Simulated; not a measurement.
# Bands of 1T-SnS₂ bilayer along high-symmetry lines

1T-SnS₂ bilayer; a = 3.667 Å in the plane. The plot shows bands computed with PBE (a plane-wave cutoff of 420 eV and 18 × 18 × 1 k-points). Zero is the top of the valence band.

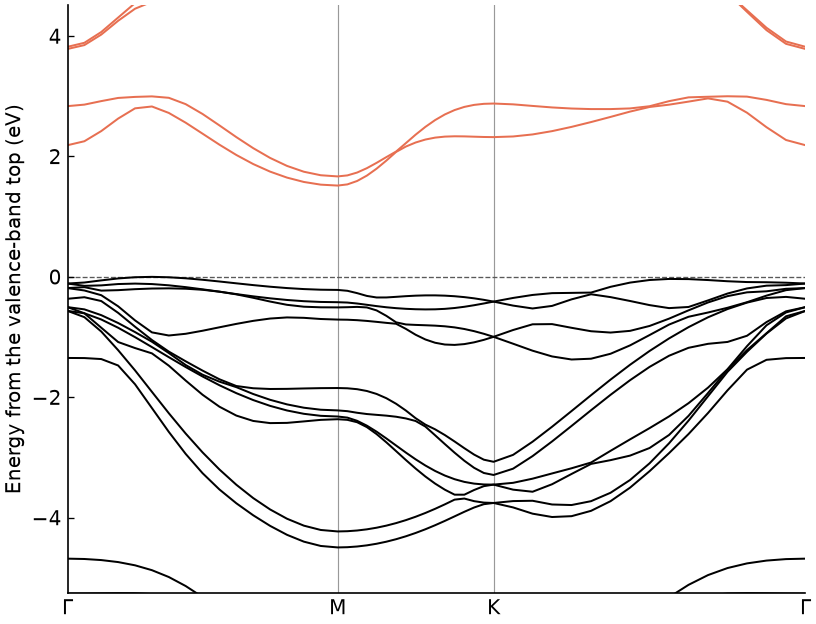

**Where on the path is the highest filled state?** Between Γ and M (about 31 % of the way from Γ).

**Where is the bottom of the conduction band?** At M.

**Is the gap on this path direct, and how large is it?** Indirect, 1.52 eV; the smallest vertical gap is 1.73 eV.

Gaps from PBE tend to fall short of measured ones, often by a third or more. Spin–orbit coupling is left out.

Measured cost: 30 s on 4 threads of Arm Neoverse V1, shared host (SCF, bands and DOS, PBE-D3(BJ), SnS2, 6 atoms, k-mesh 18×18×1, cutoff 420 eV).
